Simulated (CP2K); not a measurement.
# BBrCl2 (bromodichloroborane) at PM6

What is the vertical electron affinity of BBrCl2 (bromodichloroborane) at PM6? 

The calculation is run with CP2K 2026.2.

3 further runs of the same task are left out: 1 that didn't finish, 2 set aside as unsound or not needed.

### Step 1. The molecule

BBrCl2: 4 atoms, total charge 0, spin state singlet. SMILES: `ClB(Cl)Br`. The coordinates come from a PBE0-D4/def2-TZVP relaxation.

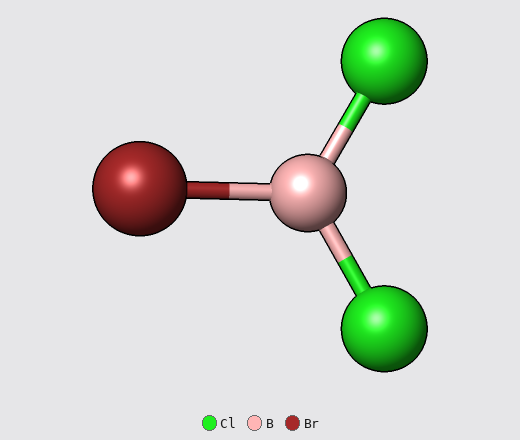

Viewed from a chosen angle; chlorine green, boron pink, bromine red.

### Step 2. Energy and gradient at PM6

mol.inp reads:

```
&GLOBAL
 PROJECT_NAME mol
 RUN_TYPE ENERGY_FORCE
 PRINT_LEVEL MEDIUM
&END GLOBAL

&FORCE_EVAL
 METHOD QUICKSTEP
 &DFT
  CHARGE 0
  MULTIPLICITY 1
  &QS
   METHOD PM6
   EPS_DEFAULT 1.0E-10
   &SE
    &COULOMB
     CUTOFF [angstrom] 50
     RC_RANGE [angstrom] 0
    &END COULOMB
    &EXCHANGE
     CUTOFF [angstrom] 50
     RC_RANGE [angstrom] 0
    &END EXCHANGE
   &END SE
  &END QS
  &POISSON
   PERIODIC NONE
   POISSON_SOLVER ANALYTIC
  &END POISSON
  &SCF
   SCF_GUESS ATOMIC
   EPS_SCF 1.0E-06
   MAX_SCF 80
   ADDED_MOS 8
   &DIAGONALIZATION
    ALGORITHM STANDARD
   &END DIAGONALIZATION
   &MIXING
    METHOD DIRECT_P_MIXING
    ALPHA 0.4
   &END MIXING
  &END SCF
  &PRINT
   &MOMENTS
    PERIODIC F
    REFERENCE COM
    MAX_MOMENT 1
   &END MOMENTS
   &MO ON
    ENERGIES T
    OCCUPATION_NUMBERS T
    NDIGITS 6
    &EACH
     QS_SCF 0
    &END EACH
    ADD_LAST NUMERIC
   &END MO
   &HIRSHFELD OFF
   &END HIRSHFELD
  &END PRINT
 &END DFT
 # structure
 &SUBSYS
  # box in angstrom
  &CELL
   ABC [angstrom] 9.6 10.7 10.7
   PERIODIC NONE
  &END CELL
  &COORD
   Cl     5.595100     6.360050     6.699200
   B      5.050200     5.655950     5.210500
   Cl     5.457300     4.014850     4.822800
   Br     4.004900     6.685150     4.000800
  &END COORD
 &END SUBSYS
 # extra output
 &PRINT
  &FORCES ON
  &END FORCES
 &END PRINT
&END FORCE_EVAL
```

Started as:

```console
$ OMP_NUM_THREADS=1 cp2k.psmp mol.inp > mol.out
```

Standard output:

```text
CP2K| version string:                                       CP2K version 2026.2
[...]
 GLOBAL| Method name                                                        CP2K
[...]
 GLOBAL| Run type                                                   ENERGY_FORCE
[...]
                             - Atoms:                                          4
[...]
                             - Spherical basis functions:                     31
[...]
 Number of electrons:                                                         24
[...]
     1 P_Mix/Diag. 0.40E+00    0.0     0.52489250       -27.0886360892 -2.71E+01
[...]
    16 DIIS/Diag.  0.23E-06    0.0     0.00000087       -29.2187708548 -3.96E-11
  *** SCF run converged in    16 steps ***
  Core-core repulsion energy [eV]:                           1004.63546070140546
  Core Hamiltonian energy [eV]:                             -1238.09784995813470
  Two-electron integral energy [eV]:                        -1123.24160057976724
  Electronic energy [eV]:                                   -1799.71865024801832
  Total energy [eV]:                                         -795.08318954661297
  Atomic reference energy [eV]:                               791.87465809914374
  Heat of formation [kcal/mol]:                               -73.99049877676933
[...]
 SE_DIPOLE| Moment [Debye]         -0.16616211       0.16327589      -0.19310523
 SE_DIPOLE| Derivative [a.u.]       0.00000000       0.00000000       0.00000000
 ENERGY| Total FORCE_EVAL ( QS ) energy [hartree]            -29.218770854797118
 FORCES| Atomic forces [hartree/bohr]
 FORCES|   Atom     x               y               z               |f|
 FORCES|      1  7.74643989E-04 -4.26027610E-03 -1.51265411E-03   4.58673612E-03
 FORCES|      2  5.10242320E-04 -5.13280359E-04  5.48842396E-04   9.08312682E-04
 FORCES|      3  1.15474549E-03  2.37587990E-03  3.77888855E-03   4.61066602E-03
 FORCES|      4 -2.43963179E-03  2.39767657E-03 -2.81507684E-03   4.43004671E-03
 FORCES| Sum     5.55111512E-17  6.10622664E-16 -5.55111512E-17
 FORCES| Total atomic force                                       6.15648449E-16
[...]
```

Run time: 0.22 s. Hardware: 1 thread of Arm Neoverse V2, shared host.

### Step 3. The doublet anion, same level

run.inp reads:

```
&GLOBAL
  PROJECT_NAME run
  RUN_TYPE ENERGY_FORCE
  PRINT_LEVEL MEDIUM
&END GLOBAL

&FORCE_EVAL
  METHOD QUICKSTEP
  &DFT
    CHARGE -1
    MULTIPLICITY 2
    SPIN_POLARIZED T
    # Quickstep
    &QS
      METHOD PM6
      EPS_DEFAULT 1.0E-10
      &SE
        &COULOMB
          CUTOFF [angstrom] 50
          RC_RANGE [angstrom] 0
        &END COULOMB
        &EXCHANGE
          CUTOFF [angstrom] 50
          RC_RANGE [angstrom] 0
        &END EXCHANGE
      &END SE
    &END QS
    &POISSON
      PERIODIC NONE
      POISSON_SOLVER ANALYTIC
    &END POISSON
    # SCF settings
    &SCF
      SCF_GUESS ATOMIC
      EPS_SCF 1.0E-06
      MAX_SCF 100
      ADDED_MOS 2
      &DIAGONALIZATION
        ALGORITHM STANDARD
      &END DIAGONALIZATION
      &MIXING
        METHOD DIRECT_P_MIXING
        ALPHA 0.4
      &END MIXING
    &END SCF
    # extra output
    &PRINT
      &MOMENTS
        PERIODIC F
        REFERENCE COM
        MAX_MOMENT 1
      &END MOMENTS
      &MO ON
        ENERGIES T
        OCCUPATION_NUMBERS T
        NDIGITS 6
        &EACH
          QS_SCF 0
        &END EACH
        ADD_LAST NUMERIC
      &END MO
      &HIRSHFELD OFF
      &END HIRSHFELD
    &END PRINT
  &END DFT
  # atoms, cell and kinds
  &SUBSYS
    &CELL
      ABC [angstrom] 9.6 10.7 10.7
      PERIODIC NONE
    &END CELL
    &COORD
      Cl     5.595100     6.360050     6.699200
      B      5.050200     5.655950     5.210500
      Cl     5.457300     4.014850     4.822800
      Br     4.004900     6.685150     4.000800
    &END COORD
  &END SUBSYS
  # extra output
  &PRINT
    &FORCES ON
    &END FORCES
  &END PRINT
&END FORCE_EVAL
```

Started as:

```console
$ OMP_NUM_THREADS=1 cp2k.psmp run.inp > run.out
```

Standard output:

```text
CP2K| version string:                                       CP2K version 2026.2
[...]
 GLOBAL| Method name                                                        CP2K
[...]
 GLOBAL| Run type                                                   ENERGY_FORCE
[...]
                             - Atoms:                                          4
[...]
                             - Spherical basis functions:                     31
[...]
 Number of electrons:                                                         13
[...]
     1 P_Mix/Diag. 0.40E+00    0.0     0.59695378       -25.4297702411 -2.54E+01
[...]
    15 DIIS/Diag.  0.39E-06    0.0     0.00000059       -29.2971403671 -3.62E-11
  *** SCF run converged in    15 steps ***
  Core-core repulsion energy [eV]:                           1004.63546070140546
  Core Hamiltonian energy [eV]:                             -1278.33475505509637
  Two-electron integral energy [eV]:                        -1047.03287615127465
  Electronic energy [eV]:                                   -1801.85119313073369
  Total energy [eV]:                                         -797.21573242932823
  Atomic reference energy [eV]:                               791.87465809914374
  Heat of formation [kcal/mol]:                              -123.16810982353250
[...]
 SE_DIPOLE| Moment [Debye]          0.53371675      -0.52656553       0.61798754
 SE_DIPOLE| Derivative [a.u.]       0.00000000       0.00000000       0.00000000
 ENERGY| Total FORCE_EVAL ( QS ) energy [hartree]            -29.297140367130623
 FORCES| Atomic forces [hartree/bohr]
 FORCES|   Atom     x               y               z               |f|
 FORCES|      1  1.01066299E-02  5.01591550E-03  2.20422964E-02   2.47621931E-02
 FORCES|      2 -4.01191258E-03  3.91071308E-03 -4.64396024E-03   7.27705201E-03
 FORCES|      3  8.43650209E-03 -2.32365824E-02 -5.81076740E-04   2.47275349E-02
 FORCES|      4 -1.45312194E-02  1.43099539E-02 -1.68172594E-02   2.64339050E-02
 FORCES| Sum    -5.55111512E-17  0.00000000E+00 -6.10622664E-16
 FORCES| Total atomic force                                       6.13140706E-16
[...]
```

Wall time 0.24 s (1 thread of Arm Neoverse V2, shared host).

### Step 4. What came out

Level: PM6.

| quantity | value |
| --- | --- |
| singlet BBrCl2: total energy | -29.21877 Eh |
| singlet BBrCl2: dipole moment | 0.30 D |
| singlet BBrCl2: HOMO energy | -11.09 eV |
| singlet BBrCl2: LUMO energy | -1.94 eV |
| singlet BBrCl2: HOMO–LUMO gap | 9.15 eV |
| singlet BBrCl2: heat of formation | -74.0 kcal/mol |
| singlet BBrCl2: largest force on an atom | 0.237 eV/Å |
| doublet anion: total energy | -29.29714 Eh |
| doublet anion: HOMO energy (highest over α and β) | -2.32 eV |
| doublet anion: LUMO energy (lowest over α and β) | 4.45 eV |
| doublet anion: heat of formation at this unrelaxed shape | -123.2 kcal/mol |
| doublet anion: largest force on an atom | 1.359 eV/Å |
| vertical electron affinity (to the doublet anion) | 2.133 eV |

At fixed nuclei the extra electron is bound by 2.13 eV (206 kJ/mol). A minimal valence basis can't be trusted even for the sign of an electron affinity.
